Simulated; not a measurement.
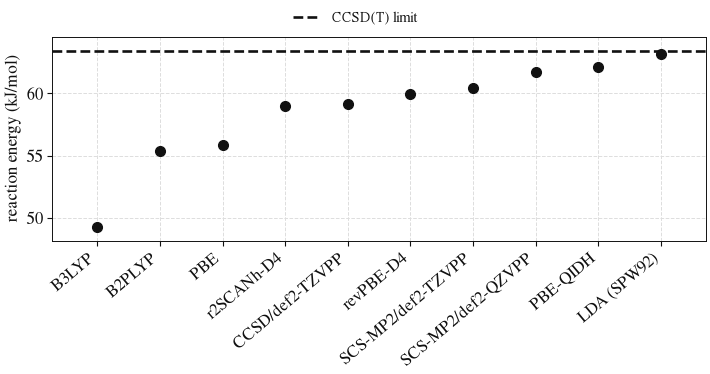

Electronic reaction energy of C₄H₁₀S (CCSCC) + AlHOCl₂ ([OH][Al]([Cl])[Cl]) → CH₃AlCl₂O (C[O][Al]([Cl])[Cl]) + C₃H₈S (CCSC) (SMILES in brackets) at several levels (functionals in def2-TZVPP unless a basis is named), isolated molecules at PBE0-D4 triple-zeta geometries, minima by their frequencies, no zero-point or thermal terms. The line is frozen-core CCSD(T) at the basis limit (MP2 extrapolated from triple and quadruple zeta, plus CCSD(T) less MP2 in a smaller set). B2PLYP and PBE-QIDH hold a correlation term that converges slowly with the basis, so part of the distance to the limit is basis error. No dispersion term is added to B3LYP, B2PLYP, PBE and PBE-QIDH. The distance of CCSD/def2-TZVPP, SCS-MP2/def2-TZVPP and SCS-MP2/def2-QZVPP to the limit includes basis error.

Q: Which level comes closest to the line (CCSD(T) limit), and which misses most?

A: Closest LDA (SPW92) (63.2 kJ/mol), against 63.4 kJ/mol; farthest B3LYP (49.3 kJ/mol).

Q: Give the values.

A:
```csv
level,kJ/mol,less CCSD(T) limit
B3LYP,49.3,−14.2
B2PLYP,55.3,−8.1
PBE,55.8,−7.6
r2SCANh-D4,59.0,−4.4
CCSD/def2-TZVPP,59.2,−4.3
revPBE-D4,60.0,−3.5
SCS-MP2/def2-TZVPP,60.4,−3.0
SCS-MP2/def2-QZVPP,61.7,−1.7
PBE-QIDH,62.1,−1.3
LDA (SPW92),63.2,−0.3
CCSD(T) limit,63.4,0.0
```

Known limits of this run: one conformer of each flexible molecule.
